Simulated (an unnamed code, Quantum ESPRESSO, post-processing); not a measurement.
# 1T-SiSe2, 1 layer against a metal electrode, part 3 of 5

Aim: potential against charge for 1T-SiSe2, 1 layer facing a metal electrode, and the capacitance that follows.

Quantum ESPRESSO 7.5; plane-wave DFT, LDA, GBRV ultrasoft pseudopotentials; geometry by the unnamed code with PAW datasets.

So far. Step 3 (Self-consistent run: charge -0.032 e): Gauss's law asks for a slope of 180.95 q/A = -0.543 eV/Å in the gap; the run gives -0.542. Step 4 (SCF with pw.x: charge -0.016 e): The electrode's potential over the Fermi level goes from 3.137 to 4.353 eV, the far face's from 5.481 to 5.532 eV.

**5. Self-consistent run**

Contents of q2.in:

```
&control
  prefix = 'q2'
  outdir = './out'
  pseudo_dir = './pseudo'
  calculation = 'scf'
  tprnfor = .true.
/
&system
  ibrav = 0
  nat = 3
  ntyp = 2
  ecutwfc = 40
  ecutrho = 200
  occupations = 'smearing'
  smearing = 'fd'
  degauss = 0.004
  assume_isolated = 'esm'
  esm_bc = 'bc3'
  tot_charge = 0.0
/
&electrons
  conv_thr = 1e-08
  mixing_beta = 0.4
  electron_maxstep = 120
  mixing_mode = 'local-TF'
  startingpot = 'file'
/
ATOMIC_SPECIES
  Se  78.9710  se_lda_v1.uspp.F.UPF
  Si  28.0850  si_lda_v1.uspp.F.UPF
CELL_PARAMETERS angstrom
  3.50794888298888 -0.00000000000000 -0.00000000000000
  -1.75397444149444 3.03797284784562 0.00000000000000
  -0.00000000000000 0.00000000000000 17.80804977810000
ATOMIC_POSITIONS crystal
  Se  0.666666666667 0.333333333333 0.031629758678
  Si  0.000000000000 0.000000000000 0.112308874692
  Se  0.333333333333 0.666666666667 0.192987762603
K_POINTS automatic
  30 30 1 0 0 0
```

On the command line:

```bash
> cp -r out/q1.save out/q2.save
> OMP_NUM_THREADS=1 mpirun -n 4 pw.x -nk 4 -in q2.in > q2.out
```

The log of the run:

```text
[banner, memory and clock lines left out]
Program PWSCF v.7.5 starts
[...]
Message from routine setup:
[...]
number of electrons       =        16.00
     number of Kohn-Sham states=           12
     kinetic-energy cutoff     =      40.0000  Ry
     charge density cutoff     =     200.0000  Ry
[...]
number of k points=    91  Fermi-Dirac smearing, width (Ry)=  0.0040
[...]
Dense  grid:    61105 G-vectors     FFT dimensions: (  30,  30, 160)
[...]
The initial density is read from file :
[...]
negative rho (up, down):  4.735E-04 0.000E+00
     Starting wfcs are   12 randomized atomic wfcs
[...]
negative rho (up, down):  4.204E-04 0.000E+00
[...]
estimated scf accuracy    <       0.00912670 Ry
[...]
negative rho (up, down):  4.426E-04 0.000E+00
[...]
estimated scf accuracy    <       0.00538629 Ry
[...]
negative rho (up, down):  3.019E-04 0.000E+00
[...]
estimated scf accuracy    <       0.00034738 Ry
[...]
negative rho (up, down):  2.840E-04 0.000E+00
[...]
estimated scf accuracy    <       0.00046540 Ry
[...]
negative rho (up, down):  2.163E-04 0.000E+00
[...]
estimated scf accuracy    <       0.00020991 Ry
[...]
negative rho (up, down):  2.101E-04 0.000E+00
[...]
estimated scf accuracy    <       0.00011503 Ry
[...]
negative rho (up, down):  2.109E-04 0.000E+00
[...]
estimated scf accuracy    <       0.00004253 Ry
[...]
negative rho (up, down):  2.106E-04 0.000E+00
[...]
estimated scf accuracy    <       0.00004431 Ry
[...]
negative rho (up, down):  2.720E-04 0.000E+00
[...]
estimated scf accuracy    <       0.00004069 Ry
[...]
negative rho (up, down):  2.761E-04 0.000E+00
[...]
estimated scf accuracy    <       0.00006635 Ry
[...]
negative rho (up, down):  3.030E-04 0.000E+00
[...]
estimated scf accuracy    <       0.00019157 Ry
[...]
negative rho (up, down):  3.251E-04 0.000E+00
[...]
estimated scf accuracy    <       0.00012583 Ry
[...]
negative rho (up, down):  4.271E-04 0.000E+00
[...]
estimated scf accuracy    <       0.00006401 Ry
[...]
negative rho (up, down):  3.980E-04 0.000E+00
[...]
estimated scf accuracy    <       0.00001567 Ry
[...]
negative rho (up, down):  4.210E-04 0.000E+00
[...]
estimated scf accuracy    <       0.00000176 Ry
[...]
negative rho (up, down):  4.343E-04 0.000E+00
[...]
estimated scf accuracy    <       0.00000147 Ry
[...]
negative rho (up, down):  4.546E-04 0.000E+00
[...]
estimated scf accuracy    <       0.00000177 Ry
[...]
negative rho (up, down):  4.700E-04 0.000E+00
[...]
estimated scf accuracy    <       0.00000053 Ry
[...]
negative rho (up, down):  4.701E-04 0.000E+00
[...]
estimated scf accuracy    <       0.00000004 Ry
[...]
negative rho (up, down):  4.723E-04 0.000E+00
[...]
estimated scf accuracy    <       0.00000017 Ry
[...]
negative rho (up, down):  4.749E-04 0.000E+00
[...]
estimated scf accuracy    <       0.00000013 Ry
[...]
negative rho (up, down):  4.796E-04 0.000E+00
[...]
estimated scf accuracy    <       0.00000002 Ry
[...]
negative rho (up, down):  4.847E-04 0.000E+00
[...]
the Fermi energy is    -5.6874 ev
!    total energy              =     -96.07697020 Ry
     estimated scf accuracy    <          5.0E-09 Ry
     smearing contrib. (-TS)   =      -0.00004737 Ry
     internal energy E=F+TS    =     -96.07692283 Ry
[...]
one-electron contribution =   -1943.45263304 Ry
     hartree contribution      =     973.05995593 Ry
     xc contribution           =     -62.93709330 Ry
     ewald contribution        =     937.25284758 Ry
     convergence has been achieved in  23 iterations
     negative rho (up, down):  4.847E-04 0.000E+00
[...]
Total force =     0.019269     Total SCF correction =     0.000127
[...]
```

Numbers from this step:

```
Fermi energy                                                   : -5.687 eV
vacuum line at the lower end of the cell, over the Fermi level : 5.687 eV
slope of the potential above                                   : 8.41e-5 eV/Å
vacuum line at the upper end of the cell, over the Fermi level : 5.687 eV
```

The run needed 23 iterations to bring the estimated error under 1e-08 Ry.

The electrode's potential over the Fermi level goes from 4.353 to 5.687 eV, the far face's from 5.532 to 5.687 eV. The neutral sheet has a gap, in which the smearing places the Fermi level.

**6. Ground state: charge 0.016 e**

q3.in, as its differences from the input of step 5:

```diff
@@ -1,3 +1,3 @@
 &control
-  prefix = 'q2'
+  prefix = 'q3'
   outdir = './out'
@@ -18,3 +18,3 @@
   esm_bc = 'bc3'
-  tot_charge = 0.0
+  tot_charge = 0.016
 /
```

On the command line:

```bash
> cp -r out/q2.save out/q3.save
> OMP_NUM_THREADS=1 mpirun -n 4 pw.x -nk 4 -in q3.in > q3.out
```

The log of the run:

```text
[banner, memory and clock lines left out]
Program PWSCF v.7.5 starts
[...]
Message from routine setup:
[...]
number of electrons       =        15.98
     number of Kohn-Sham states=           12
     kinetic-energy cutoff     =      40.0000  Ry
     charge density cutoff     =     200.0000  Ry
[...]
number of k points=    91  Fermi-Dirac smearing, width (Ry)=  0.0040
[...]
Dense  grid:    61105 G-vectors     FFT dimensions: (  30,  30, 160)
[...]
The initial density is read from file :
[...]
negative rho (up, down):  4.842E-04 0.000E+00
     Starting wfcs are   12 randomized atomic wfcs
[...]
negative rho (up, down):  4.341E-04 0.000E+00
[...]
estimated scf accuracy    <       0.00929841 Ry
[...]
negative rho (up, down):  4.472E-04 0.000E+00
[...]
estimated scf accuracy    <       0.00543350 Ry
[...]
negative rho (up, down):  3.089E-04 0.000E+00
[...]
estimated scf accuracy    <       0.00033281 Ry
[...]
negative rho (up, down):  2.887E-04 0.000E+00
[...]
estimated scf accuracy    <       0.00046686 Ry
[...]
negative rho (up, down):  2.077E-04 0.000E+00
[...]
estimated scf accuracy    <       0.00021030 Ry
[...]
negative rho (up, down):  2.015E-04 0.000E+00
[...]
estimated scf accuracy    <       0.00011473 Ry
[...]
negative rho (up, down):  2.007E-04 0.000E+00
[...]
estimated scf accuracy    <       0.00004725 Ry
[...]
negative rho (up, down):  2.149E-04 0.000E+00
[...]
estimated scf accuracy    <       0.00006041 Ry
[...]
negative rho (up, down):  3.970E-04 0.000E+00
[...]
estimated scf accuracy    <       0.00004428 Ry
[...]
negative rho (up, down):  4.144E-04 0.000E+00
[...]
estimated scf accuracy    <       0.00000670 Ry
[...]
negative rho (up, down):  3.960E-04 0.000E+00
[...]
estimated scf accuracy    <       0.00000890 Ry
[...]
negative rho (up, down):  4.536E-04 0.000E+00
[...]
estimated scf accuracy    <       0.00001023 Ry
[...]
negative rho (up, down):  4.802E-04 0.000E+00
[...]
estimated scf accuracy    <       0.00000632 Ry
[...]
negative rho (up, down):  4.868E-04 0.000E+00
[...]
estimated scf accuracy    <       0.00000396 Ry
[...]
negative rho (up, down):  4.944E-04 0.000E+00
[...]
estimated scf accuracy    <       0.00000374 Ry
[...]
negative rho (up, down):  5.748E-04 0.000E+00
[...]
estimated scf accuracy    <       0.00000374 Ry
[...]
negative rho (up, down):  5.190E-04 0.000E+00
[...]
estimated scf accuracy    <       0.00000037 Ry
[...]
negative rho (up, down):  5.085E-04 0.000E+00
[...]
estimated scf accuracy    <       0.00000026 Ry
[...]
negative rho (up, down):  4.903E-04 0.000E+00
[...]
estimated scf accuracy    <       0.00000010 Ry
[...]
negative rho (up, down):  4.928E-04 0.000E+00
[...]
estimated scf accuracy    <       0.00000001 Ry
[...]
negative rho (up, down):  4.942E-04 0.000E+00
[...]
the Fermi energy is    -7.0317 ev
!    total energy              =     -96.06945734 Ry
     estimated scf accuracy    <          6.9E-09 Ry
     smearing contrib. (-TS)   =      -0.00021281 Ry
     internal energy E=F+TS    =     -96.06924453 Ry
[...]
one-electron contribution =   -1942.05877398 Ry
     hartree contribution      =     971.66371382 Ry
     xc contribution           =     -62.92703195 Ry
     ewald contribution        =     937.25284758 Ry
     convergence has been achieved in  21 iterations
     negative rho (up, down):  4.942E-04 0.000E+00
[...]
Total force =     0.017719     Total SCF correction =     0.000234
[...]
```

This step gave:

* Fermi energy: -7.032 eV
* vacuum line at the lower end of the cell, over the Fermi level: 5.842 eV
* slope of the potential above: 0.2713 eV/Å
* vacuum line at the upper end of the cell, over the Fermi level: 7.032 eV

The electrode's potential over the Fermi level goes from 5.687 to 7.032 eV, the far face's from 5.687 to 5.842 eV. The neutral sheet has a gap, in which the smearing places the Fermi level.

**7. Ground state: charge 0.032 e**

q4.in, as its differences from the input of step 6:

```diff
@@ -1,3 +1,3 @@
 &control
-  prefix = 'q3'
+  prefix = 'q4'
   outdir = './out'
@@ -18,3 +18,3 @@
   esm_bc = 'bc3'
-  tot_charge = 0.016
+  tot_charge = 0.032
 /
```

On the command line:

```bash
> cp -r out/q3.save out/q4.save
> OMP_NUM_THREADS=1 mpirun -n 4 pw.x -nk 4 -in q4.in > q4.out
```

The log of the run:

```text
[banner, memory and clock lines left out]
Program PWSCF v.7.5 starts
[...]
Message from routine setup:
[...]
number of electrons       =        15.97
     number of Kohn-Sham states=           12
     kinetic-energy cutoff     =      40.0000  Ry
     charge density cutoff     =     200.0000  Ry
[...]
number of k points=    91  Fermi-Dirac smearing, width (Ry)=  0.0040
[...]
Dense  grid:    61105 G-vectors     FFT dimensions: (  30,  30, 160)
[...]
The initial density is read from file :
[...]
negative rho (up, down):  4.937E-04 0.000E+00
     Starting wfcs are   12 randomized atomic wfcs
[...]
negative rho (up, down):  4.408E-04 0.000E+00
[...]
estimated scf accuracy    <       0.00952142 Ry
[...]
negative rho (up, down):  4.925E-04 0.000E+00
[...]
estimated scf accuracy    <       0.00545870 Ry
[...]
negative rho (up, down):  4.059E-04 0.000E+00
[...]
estimated scf accuracy    <       0.00034728 Ry
[...]
negative rho (up, down):  3.686E-04 0.000E+00
[...]
estimated scf accuracy    <       0.00052001 Ry
[...]
negative rho (up, down):  2.342E-04 0.000E+00
[...]
estimated scf accuracy    <       0.00023331 Ry
[...]
negative rho (up, down):  2.231E-04 0.000E+00
[...]
estimated scf accuracy    <       0.00018304 Ry
[...]
negative rho (up, down):  2.269E-04 0.000E+00
[...]
estimated scf accuracy    <       0.00009235 Ry
[...]
negative rho (up, down):  2.290E-04 0.000E+00
[...]
estimated scf accuracy    <       0.00007269 Ry
[...]
negative rho (up, down):  2.254E-04 0.000E+00
[...]
estimated scf accuracy    <       0.00007968 Ry
[...]
negative rho (up, down):  3.867E-04 0.000E+00
[...]
estimated scf accuracy    <       0.00008090 Ry
[...]
negative rho (up, down):  4.735E-04 0.000E+00
[...]
estimated scf accuracy    <       0.00001057 Ry
[...]
negative rho (up, down):  4.442E-04 0.000E+00
[...]
estimated scf accuracy    <       0.00003025 Ry
[...]
negative rho (up, down):  4.188E-04 0.000E+00
[...]
estimated scf accuracy    <       0.00003614 Ry
[...]
negative rho (up, down):  3.846E-04 0.000E+00
[...]
estimated scf accuracy    <       0.00001385 Ry
[...]
negative rho (up, down):  3.576E-04 0.000E+00
[...]
estimated scf accuracy    <       0.00000549 Ry
[...]
negative rho (up, down):  4.332E-04 0.000E+00
[...]
estimated scf accuracy    <       0.00000229 Ry
[...]
negative rho (up, down):  4.494E-04 0.000E+00
[...]
estimated scf accuracy    <       0.00000040 Ry
[...]
negative rho (up, down):  4.558E-04 0.000E+00
[...]
estimated scf accuracy    <       0.00000026 Ry
[...]
negative rho (up, down):  4.826E-04 0.000E+00
[...]
estimated scf accuracy    <       0.00000025 Ry
[...]
negative rho (up, down):  4.828E-04 0.000E+00
[...]
estimated scf accuracy    <       0.00000003 Ry
[...]
negative rho (up, down):  4.831E-04 0.000E+00
[...]
estimated scf accuracy    <       0.00000006 Ry
[...]
negative rho (up, down):  5.027E-04 0.000E+00
[...]
the Fermi energy is    -8.2769 ev
!    total energy              =     -96.06045239 Ry
     estimated scf accuracy    <          9.0E-09 Ry
     smearing contrib. (-TS)   =      -0.00033661 Ry
     internal energy E=F+TS    =     -96.06011578 Ry
[...]
one-electron contribution =   -1940.65942006 Ry
     hartree contribution      =     970.26319810 Ry
     xc contribution           =     -62.91674140 Ry
     ewald contribution        =     937.25284758 Ry
     convergence has been achieved in  22 iterations
     negative rho (up, down):  5.027E-04 0.000E+00
[...]
Total force =     0.016177     Total SCF correction =     0.000189
[...]
```

This step gave:

| Quantity | Value |
| --- | --- |
| Fermi energy | -8.277 eV |
| vacuum line at the lower end of the cell, over the Fermi level | 5.895 eV |
| slope of the potential above | 0.5426 eV/Å |
| vacuum line at the upper end of the cell, over the Fermi level | 8.277 eV |

The electrode's potential over the Fermi level goes from 7.032 to 8.277 eV, the far face's from 5.842 to 5.895 eV.

**8. Ground state: charge 0.064 e**

q5.in, as its differences from the input of step 7:

```diff
@@ -1,3 +1,3 @@
 &control
-  prefix = 'q4'
+  prefix = 'q5'
   outdir = './out'
@@ -18,3 +18,3 @@
   esm_bc = 'bc3'
-  tot_charge = 0.032
+  tot_charge = 0.064
 /
```

On the command line:

```bash
> cp -r out/q4.save out/q5.save
> OMP_NUM_THREADS=1 mpirun -n 4 pw.x -nk 4 -in q5.in > q5.out
```

The log of the run:

```text
[banner, memory and clock lines left out]
Program PWSCF v.7.5 starts
[...]
Message from routine setup:
[...]
number of electrons       =        15.94
     number of Kohn-Sham states=           12
     kinetic-energy cutoff     =      40.0000  Ry
     charge density cutoff     =     200.0000  Ry
[...]
number of k points=    91  Fermi-Dirac smearing, width (Ry)=  0.0040
[...]
Dense  grid:    61105 G-vectors     FFT dimensions: (  30,  30, 160)
[...]
The initial density is read from file :
[...]
negative rho (up, down):  5.017E-04 0.000E+00
     Starting wfcs are   12 randomized atomic wfcs
[...]
negative rho (up, down):  4.357E-04 0.000E+00
[...]
estimated scf accuracy    <       0.03974898 Ry
[...]
negative rho (up, down):  8.297E-04 0.000E+00
[...]
estimated scf accuracy    <       0.02235690 Ry
[...]
negative rho (up, down):  6.218E-04 0.000E+00
[...]
estimated scf accuracy    <       0.00140293 Ry
[...]
negative rho (up, down):  4.198E-04 0.000E+00
[...]
estimated scf accuracy    <       0.00262120 Ry
[...]
negative rho (up, down):  1.148E-04 0.000E+00
[...]
estimated scf accuracy    <       0.00038770 Ry
[...]
negative rho (up, down):  1.052E-04 0.000E+00
[...]
estimated scf accuracy    <       0.00112351 Ry
[...]
negative rho (up, down):  1.060E-04 0.000E+00
[...]
estimated scf accuracy    <       0.00093298 Ry
[...]
negative rho (up, down):  2.265E-04 0.000E+00
[...]
estimated scf accuracy    <       0.00058449 Ry
[...]
negative rho (up, down):  3.502E-04 0.000E+00
[...]
estimated scf accuracy    <       0.00013512 Ry
[...]
negative rho (up, down):  3.237E-04 0.000E+00
[...]
estimated scf accuracy    <       0.00003828 Ry
[...]
negative rho (up, down):  2.949E-04 0.000E+00
[...]
estimated scf accuracy    <       0.00007079 Ry
[...]
negative rho (up, down):  4.687E-04 0.000E+00
[...]
estimated scf accuracy    <       0.00003340 Ry
[...]
negative rho (up, down):  4.444E-04 0.000E+00
[...]
estimated scf accuracy    <       0.00000213 Ry
[...]
negative rho (up, down):  4.295E-04 0.000E+00
[...]
estimated scf accuracy    <       0.00000084 Ry
[...]
negative rho (up, down):  4.558E-04 0.000E+00
[...]
estimated scf accuracy    <       0.00000051 Ry
[...]
negative rho (up, down):  4.794E-04 0.000E+00
[...]
estimated scf accuracy    <       0.00000036 Ry
[...]
negative rho (up, down):  4.994E-04 0.000E+00
[...]
estimated scf accuracy    <       0.00000035 Ry
[...]
negative rho (up, down):  5.171E-04 0.000E+00
[...]
estimated scf accuracy    <       0.00000058 Ry
[...]
negative rho (up, down):  5.198E-04 0.000E+00
[...]
estimated scf accuracy    <       0.00000048 Ry
[...]
negative rho (up, down):  5.135E-04 0.000E+00
[...]
estimated scf accuracy    <       0.00000002 Ry
[...]
negative rho (up, down):  5.165E-04 0.000E+00
[...]
the Fermi energy is   -10.7470 ev
!    total energy              =     -96.03808042 Ry
     estimated scf accuracy    <          9.9E-09 Ry
     smearing contrib. (-TS)   =      -0.00050713 Ry
     internal energy E=F+TS    =     -96.03757330 Ry
[...]
one-electron contribution =   -1937.82808636 Ry
     hartree contribution      =     967.43323813 Ry
     xc contribution           =     -62.89557265 Ry
     ewald contribution        =     937.25284758 Ry
     convergence has been achieved in  21 iterations
     negative rho (up, down):  5.165E-04 0.000E+00
[...]
Total force =     0.012967     Total SCF correction =     0.000271
[...]
```

This step gave:

- Fermi energy: -10.75 eV
- vacuum line at the lower end of the cell, over the Fermi level: 5.952 eV
- slope of the potential above: 1.085 eV/Å
- vacuum line at the upper end of the cell, over the Fermi level: 10.75 eV

The electrode's potential over the Fermi level goes from 8.277 to 10.747 eV, the far face's from 5.895 to 5.952 eV.

Gauss's law asks for a slope of 180.95 q/A = 1.087 eV/Å in the gap; the run gives 1.085.

Each curve counts from the Fermi level of its own run.

The potential energy (potential at -0.032 e) oscillates, so the rows of the table below give means over windows of 2.5 Å about each position, cut where the curve ends. Its maxima inside the range that stand out by 2 % of the span (Å: eV): 1.3: -5.39, 2.7: -5.41, 5.3: 4.86. Its minima: 0.6: -14.3, 2.0: -10.2, 3.5: -14.3.

The runs together. Potential energy against z; means over each step:

```
z (Å)  potential at -0.032 e (eV)  potential at -0.016 e (eV)  potential at 0 e (eV)  potential at 0.016 e (eV)  potential at 0.032 e (eV)  potential at 0.064 e (eV)
 -7.5                        5.48                        5.53                   5.69                       5.84                       5.89                       5.95
 -5.0                        5.48                        5.53                   5.69                       5.84                       5.89                       5.95
 -2.5                        5.45                        5.50                   5.66                       5.81                       5.86                       5.92
  0.0                       -3.60                       -3.55                  -3.40                      -3.25                      -3.21                      -3.17
  2.5                       -9.07                       -9.02                  -8.86                      -8.70                      -8.65                      -8.60
  5.0                        2.64                        2.87                   3.21                       3.56                       3.80                       4.25
  7.5                        3.90                        4.73                   5.69                       6.65                       7.51                       9.22
```

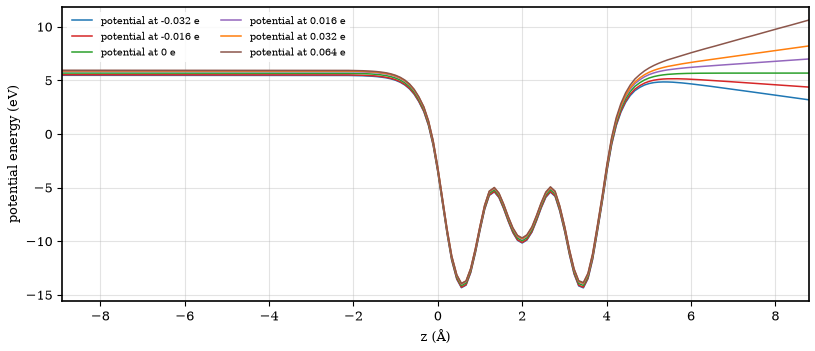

Potential energy, plotted against z.

**9. Potential against charge, and the capacitance**

Electrode's potential less the Fermi level against charge of the slab:

```
charge of the slab (1e13 e/cm²)  electrode's potential less the Fermi level (eV)
                          -3.00                                             3.14
                          -1.50                                             4.35
                           0.00                                             5.69
                           1.50                                             7.03
                           3.00                                             8.28
                           6.01                                             10.7
```

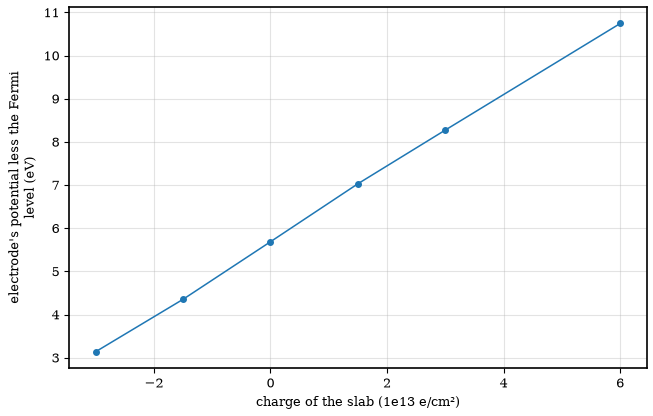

Electrode's potential less the Fermi level against charge of the slab.

Slopes between neighbouring charges; a slope that includes zero charge spans the gap. Differential capacitance against charge of the slab:

```
charge of the slab (1e13 e/cm²)  differential capacitance (μF/cm²)
                          -2.25                               1.98
                          -0.75                               1.80
                           0.75                               1.79
                           2.25                               1.93
                           4.50                               1.95
```

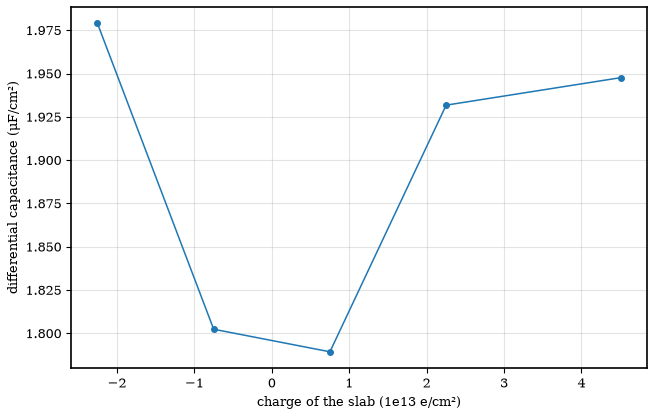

Differential capacitance, plotted against charge of the slab.

(Part 3 of 5 ends here.)

[Logs are printed without paths, hosts, clocks, repeated set-up lines and the standing remarks that a program may print on its own settings, such as how far it seeks lower states.]

[Hosts, paths, dates, database ids (printed as entryN), source tags and the programs' standing remarks are cut or masked in the printed files.]

[Maps of the electrostatic potential energy from the unnamed code leave out the sawtooth potential of an applied field or a dipole correction, so their vacuum need not be flat; planar profiles and work functions include it.]
